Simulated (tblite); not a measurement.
## Run report: C4H5FOSi, geometry relaxation

- system: C4H5FOSi, SMILES O=C1CC=C(F)[SiH2]1
- method: GFN2-xTB geometry optimisation, gas phase (tblite 0.8.0)

It belongs to a series of runs on one base structure; here: C replaced by Si.

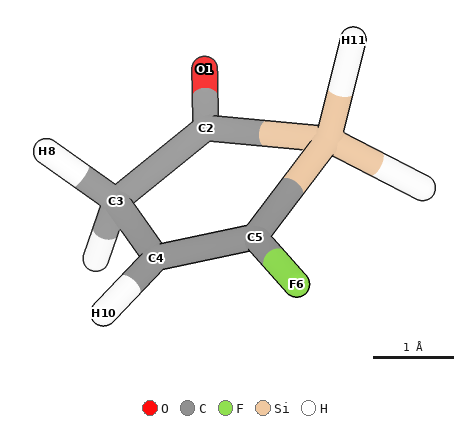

The starting structure (stick view, seen at a tilt; atoms are numbered from 1 in the order of the input). Bond lengths as drawn: C–C 1.33 to 1.54 Å, C–F 1.34 Å, C–H 1.09 to 1.10 Å, C–O 1.20 Å, C–Si 1.86 to 1.92 Å and H–Si 1.48 to 1.49 Å.

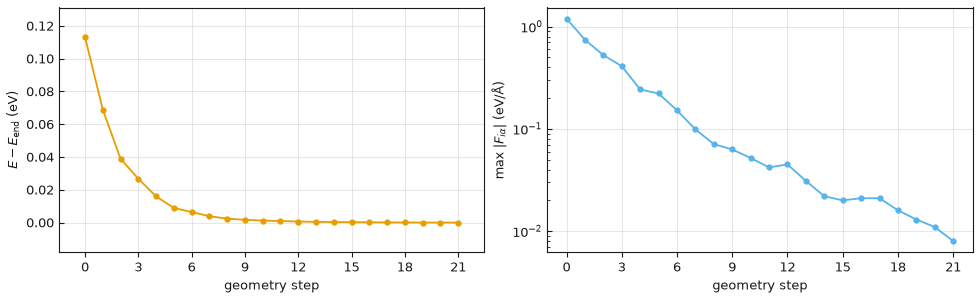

Progress of the relaxation, step by step (steps are counted from 0).

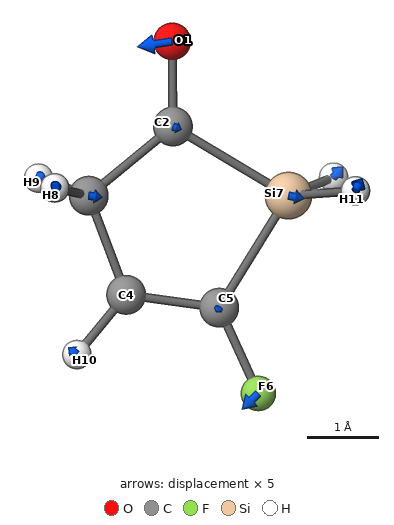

The starting structure with the displacements as blue arrows, magnified 5 times (ball-and-stick view, seen on its broad side). The two geometries are laid on each other by the best rigid fit. The energy falls by 0.113 eV in 21 geometry steps. Largest force component: 1.2 eV/Å at the start, 0.008 eV/Å at the end. The atom that moves furthest after the best rigid fit is O1 (0.10 Å). Largest moves by element: O 0.10 Å, F 0.07 Å, H 0.05 Å, Si 0.05 Å, C 0.04 Å. Among the contacts that change: C5–Si7 1.855 → 1.888 Å, Si7–H11 1.489 → 1.460 Å, Si7–H12 1.482 → 1.460 Å, C2–Si7 1.916 → 1.934 Å. Among the angles that change: O1–C2–C3 128.4° → 122.7°, O1–C2–Si7 121.6° → 127.4°, H8–C3–H9 110.3° → 106.3°. (Atoms are counted from 1 in the order of the input.)

The input that produced these results follows, with the program's output.

**The input**
```
{"job": {"kind": "relax", "xc": "GFN2-xTB", "basis": "xTB"}, "charge": 0, "multiplicity": 1}
O     -2.435000     0.643800    -0.275900
C     -1.292900     0.283400    -0.152300
C     -0.753200    -1.149100    -0.012200
C      0.742800    -1.075500     0.119900
C      1.333800     0.119500     0.129900
F      2.659500     0.274000     0.241700
Si     0.153900     1.537100    -0.071800
H     -1.200300    -1.608500     0.872300
H     -1.027200    -1.710900    -0.913200
H      1.314800    -1.997500     0.237600
H      0.131700     2.407800     1.136200
H      0.373300     2.275100    -1.338200
```

The first line tells a small driver script what to run in tblite; the rest is the geometry in Å.

Launch command:
```bash
OMP_NUM_THREADS=1 python <driver script> task.json out
```

**Output**
```
step      E/eV     max force
  0    -587.21340    1.210
  1    -587.25766    0.753
  2    -587.28761    0.601
  3    -587.29978    0.508
  4    -587.31055    0.276
  5    -587.31757    0.223
  6    -587.32013    0.175
  7    -587.32259    0.109
  8    -587.32415    0.076
  9    -587.32480    0.064
 10    -587.32529    0.063
 11    -587.32558    0.045
 12    -587.32586    0.046
 13    -587.32607    0.033
 14    -587.32619    0.025
 15    -587.32626    0.020
 16    -587.32633    0.023
 17    -587.32641    0.022
 18    -587.32645    0.017
 19    -587.32648    0.013
 20    -587.32649    0.013
 21    -587.32650    0.009
```

**Trajectory as extended XYZ (Å, eV, eV/Å), 9 of the 22 frames kept, from step=0 to step=21**
```
12
Properties=species:S:1:pos:R:3:forces:R:3 step=0 energy=-587.21340
O    -2.4350    0.6438   -0.2759   -0.3570  -0.7360  -0.0150
C    -1.2929    0.2834   -0.1523    0.3980   0.3430   0.0970
C    -0.7532   -1.1491   -0.0122    0.0030   0.6210  -0.2080
C     0.7428   -1.0755    0.1199    0.3260  -0.3280   0.1890
C     1.3338    0.1195    0.1299   -0.2940  -0.4910  -0.0820
F     2.6595    0.2740    0.2417    0.3740  -0.1780   0.0660
Si    0.1539    1.5371   -0.0718    0.1650   1.1980   0.0290
H    -1.2003   -1.6085    0.8723   -0.0530  -0.1370  -0.1520
H    -1.0272   -1.7109   -0.9132   -0.0780  -0.0800   0.2490
H     1.3148   -1.9975    0.2376   -0.2660   0.1860  -0.0830
H     0.1317    2.4078    1.1362   -0.0820  -0.2480  -0.4340
H     0.3733    2.2751   -1.3382   -0.1350  -0.1500   0.3440
12
Properties=species:S:1:pos:R:3:forces:R:3 step=3 energy=-587.29978
O    -2.4480    0.5931   -0.2758    0.3480  -0.3680   0.0450
C    -1.2775    0.3096   -0.1476   -0.4110   0.0600  -0.0270
C    -0.7474   -1.1201   -0.0172    0.0940   0.0100   0.0560
C     0.7450   -1.0843    0.1280   -0.0020   0.0940   0.0000
C     1.3285    0.1089    0.1248    0.1350   0.2030  -0.0210
F     2.6708    0.2590    0.2452   -0.0890  -0.1900   0.0130
Si    0.1676    1.5829   -0.0698    0.1170  -0.3760  -0.0170
H    -1.2018   -1.6111    0.8556   -0.0120   0.1220  -0.1660
H    -1.0327   -1.7125   -0.8966   -0.0420   0.1250   0.1120
H     1.3045   -2.0005    0.2340   -0.0810  -0.1090  -0.0110
H     0.1261    2.4015    1.1190   -0.0490   0.2380   0.2010
H     0.3662    2.2727   -1.3257   -0.0080   0.1900  -0.1850
12
Properties=species:S:1:pos:R:3:forces:R:3 step=5 energy=-587.31757
O    -2.4509    0.5602   -0.2752    0.0340  -0.0450   0.0060
C    -1.2773    0.3153   -0.1456   -0.1100  -0.1940  -0.0120
C    -0.7399   -1.1101   -0.0159    0.0490  -0.0250  -0.0040
C     0.7460   -1.0807    0.1304    0.1330   0.1140  -0.0220
C     1.3343    0.1143    0.1222   -0.0020  -0.2220   0.0170
F     2.6710    0.2431    0.2472    0.1540  -0.0760   0.0190
Si    0.1775    1.5785   -0.0700   -0.0820   0.1020   0.0010
H    -1.2034   -1.6048    0.8417   -0.0510   0.0670   0.0740
H    -1.0369   -1.7053   -0.8855   -0.0090   0.0980  -0.0510
H     1.2960   -2.0072    0.2322   -0.0830   0.0330  -0.0030
H     0.1215    2.4130    1.1241   -0.0170   0.0710  -0.0140
H     0.3633    2.2831   -1.3318   -0.0170   0.0780  -0.0090
12
Properties=species:S:1:pos:R:3:forces:R:3 step=8 energy=-587.32415
O    -2.4544    0.5420   -0.2749   -0.0100  -0.0120  -0.0010
C    -1.2797    0.3049   -0.1454    0.0310   0.0580  -0.0040
C    -0.7340   -1.1096   -0.0146   -0.0420  -0.0280   0.0080
C     0.7508   -1.0788    0.1293   -0.0250   0.0010  -0.0080
C     1.3421    0.1112    0.1225    0.0210   0.0530   0.0070
F     2.6830    0.2288    0.2495    0.0230  -0.0350   0.0000
Si    0.1749    1.5821   -0.0701   -0.0110  -0.0260  -0.0030
H    -1.2075   -1.5960    0.8427    0.0080   0.0090   0.0640
H    -1.0387   -1.6942   -0.8867    0.0170   0.0050  -0.0690
H     1.2867   -2.0093    0.2315    0.0280  -0.0500   0.0070
H     0.1179    2.4240    1.1236   -0.0120   0.0100  -0.0710
H     0.3601    2.2942   -1.3335   -0.0270   0.0160   0.0690
12
Properties=species:S:1:pos:R:3:forces:R:3 step=10 energy=-587.32529
O    -2.4553    0.5386   -0.2749    0.0260   0.0040   0.0010
C    -1.2795    0.3042   -0.1458   -0.0220   0.0290   0.0000
C    -0.7349   -1.1113   -0.0140    0.0010   0.0150  -0.0020
C     0.7513   -1.0785    0.1285   -0.0050   0.0050   0.0090
C     1.3448    0.1119    0.1232   -0.0130  -0.0210   0.0030
F     2.6875    0.2238    0.2500   -0.0360  -0.0180  -0.0060
Si    0.1732    1.5817   -0.0703    0.0360  -0.0520   0.0020
H    -1.2080   -1.5934    0.8475    0.0240   0.0010   0.0000
H    -1.0379   -1.6912   -0.8914    0.0150  -0.0010  -0.0020
H     1.2859   -2.0115    0.2317    0.0140   0.0010   0.0000
H     0.1164    2.4272    1.1192   -0.0160   0.0180  -0.0410
H     0.3578    2.2977   -1.3298   -0.0240   0.0210   0.0370
12
Properties=species:S:1:pos:R:3:forces:R:3 step=13 energy=-587.32607
O    -2.4551    0.5379   -0.2750   -0.0070   0.0310  -0.0030
C    -1.2796    0.3057   -0.1457    0.0100  -0.0310   0.0040
C    -0.7352   -1.1108   -0.0141    0.0110   0.0010  -0.0020
C     0.7506   -1.0796    0.1291    0.0010  -0.0250   0.0040
C     1.3452    0.1097    0.1239   -0.0030  -0.0280   0.0000
F     2.6870    0.2186    0.2498    0.0060  -0.0040   0.0000
Si    0.1756    1.5774   -0.0700   -0.0040   0.0200   0.0020
H    -1.2054   -1.5918    0.8498    0.0070  -0.0070  -0.0260
H    -1.0356   -1.6893   -0.8938    0.0010  -0.0020   0.0290
H     1.2867   -2.0123    0.2318   -0.0030   0.0070  -0.0010
H     0.1134    2.4313    1.1114   -0.0100   0.0190  -0.0020
H     0.3535    2.3026   -1.3232   -0.0090   0.0200  -0.0050
12
Properties=species:S:1:pos:R:3:forces:R:3 step=16 energy=-587.32633
O    -2.4543    0.5404   -0.2753    0.0160   0.0020   0.0020
C    -1.2792    0.3046   -0.1454    0.0060   0.0200  -0.0010
C    -0.7345   -1.1108   -0.0141   -0.0060  -0.0090   0.0030
C     0.7505   -1.0817    0.1296    0.0060   0.0080  -0.0030
C     1.3452    0.1073    0.1241    0.0040   0.0180  -0.0010
F     2.6872    0.2161    0.2497    0.0040  -0.0050   0.0010
Si    0.1761    1.5771   -0.0698   -0.0010   0.0050  -0.0020
H    -1.2042   -1.5924    0.8484   -0.0120  -0.0180   0.0070
H    -1.0349   -1.6896   -0.8923   -0.0090  -0.0180  -0.0080
H     1.2871   -2.0132    0.2318    0.0030  -0.0210   0.0020
H     0.1112    2.4350    1.1086   -0.0060   0.0110   0.0040
H     0.3509    2.3065   -1.3214   -0.0050   0.0080  -0.0030
12
Properties=species:S:1:pos:R:3:forces:R:3 step=18 energy=-587.32645
O    -2.4529    0.5423   -0.2753    0.0140  -0.0070   0.0020
C    -1.2782    0.3048   -0.1453    0.0020   0.0090  -0.0010
C    -0.7345   -1.1115   -0.0140   -0.0030  -0.0060   0.0010
C     0.7511   -1.0826    0.1297   -0.0010   0.0120  -0.0030
C     1.3455    0.1070    0.1241    0.0020   0.0080  -0.0010
F     2.6879    0.2144    0.2497   -0.0050   0.0010   0.0000
Si    0.1762    1.5780   -0.0698    0.0160  -0.0050   0.0010
H    -1.2045   -1.5943    0.8479   -0.0080  -0.0080   0.0090
H    -1.0352   -1.6912   -0.8917   -0.0040  -0.0080  -0.0090
H     1.2874   -2.0150    0.2320   -0.0050   0.0030   0.0000
H     0.1095    2.4380    1.1075   -0.0030   0.0020   0.0000
H     0.3491    2.3094   -1.3210   -0.0030   0.0000   0.0010
12
Properties=species:S:1:pos:R:3:forces:R:3 step=21 energy=-587.32650
O    -2.4518    0.5426   -0.2752    0.0000   0.0010   0.0000
C    -1.2772    0.3051   -0.1452    0.0050  -0.0080   0.0010
C    -0.7348   -1.1122   -0.0139    0.0000   0.0000  -0.0010
C     0.7509   -1.0823    0.1296   -0.0040  -0.0020   0.0000
C     1.3457    0.1072    0.1240    0.0000  -0.0040   0.0000
F     2.6879    0.2141    0.2497    0.0020   0.0010   0.0000
Si    0.1773    1.5781   -0.0697    0.0000   0.0020   0.0010
H    -1.2052   -1.5954    0.8482    0.0000   0.0020  -0.0030
H    -1.0356   -1.6921   -0.8920    0.0000   0.0020   0.0030
H     1.2869   -2.0150    0.2320   -0.0030   0.0070  -0.0010
H     0.1087    2.4389    1.1071   -0.0010  -0.0010  -0.0010
H     0.3482    2.3103   -1.3207   -0.0010  -0.0010   0.0000
```

**Key numbers**

- outcome: converged
- total energy: −587.3265 eV
- hardware: 1 CPU thread, shared host
- peak memory: 0.18 GiB

The GFN2-xTB geometry optimisation behind this (12 atoms in its input) needed 0.2 s of wall time on one thread of Arm Neoverse N1. The machine was shared, so the time is rough.
